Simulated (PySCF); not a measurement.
**Polarizability calculation of AlNH3Cl**

- system: AlNH3Cl, SMILES [NH2][AlH][Cl]
- method: BLYP/STO-3G, RKS (PySCF 2.14.0)

The geometry comes from this level: PBE0-D4/def2-TZVP.

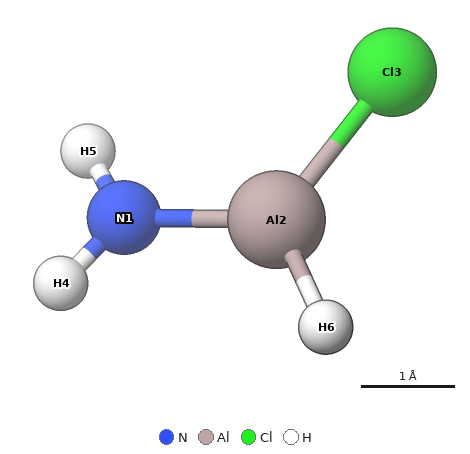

Fig. 1: The input geometry (ball-and-stick view, seen at a tilt; atoms are numbered from 1 in the order of the input). Sticks mark near contacts. Bond lengths as drawn: Al–Cl 2.10 Å, Al–H 1.57 Å, Al–N 1.76 Å and H–N 1.01 Å.

**The input (input.py)**
```python
import numpy
from pyscf import gto, dft
from pyscf.prop.polarizability import rks

mol = gto.M(
    atom='mol.xyz',
    max_memory=1860,
    verbose=3,
    basis='sto-3g',
)

myscf = dft.RKS(mol)
myscf.xc = 'blyp'
myscf.grids.level = 4
myscf.conv_tol = 1e-10
myscf.kernel()
if not myscf.converged:
    myscf = myscf.newton().run(myscf.mo_coeff, myscf.mo_occ)

energy = myscf.e_tot
print('Final energy', energy)
pol = rks.Polarizability(myscf)
alpha = pol.polarizability()
print('isotropic polarizability %.4f bohr^3' % (numpy.trace(alpha) / 3))
alpha_w = pol.polarizability_with_freq(freq=0.0774)
```

**File mol.xyz**
```
6
AlClH3N
N     -0.631100     0.250900    -0.718800
Al     0.477600    -0.073800     0.603600
Cl     1.413500    -1.951500     0.645600
H     -1.134300     1.115000    -0.838800
H     -0.852600    -0.395100    -1.458900
H      0.769000     0.990400     1.721000
```

Machine: 1 thread of Arm Neoverse V1, 24 GiB of memory available, shared host.

Command:
```bash
OMP_NUM_THREADS=1 python input.py
```

**Output**
```
converged SCF energy = -750.508682376217
Final energy -750.5086823762174
isotropic polarizability 17.8238 bohr^3
```

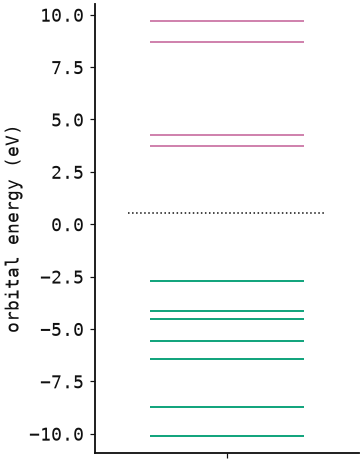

Fig. 2: Orbital energies near the frontier; the dotted line parts filled from empty levels, and levels within 0.02 eV of each other stand side by side. Highest filled −2.69 eV, lowest empty 3.75 eV, 6.44 eV apart.

**Summary**

| quantity | value |
| --- | --- |
| outcome | converged |
| total energy | −750.508682 hartree |
| basis functions | 26 |
| HOMO | −2.69 eV |
| LUMO | 3.75 eV |
| dipole moment | 3.30 D |
| wall time | 44 s |
| peak memory | 0.23 GiB |
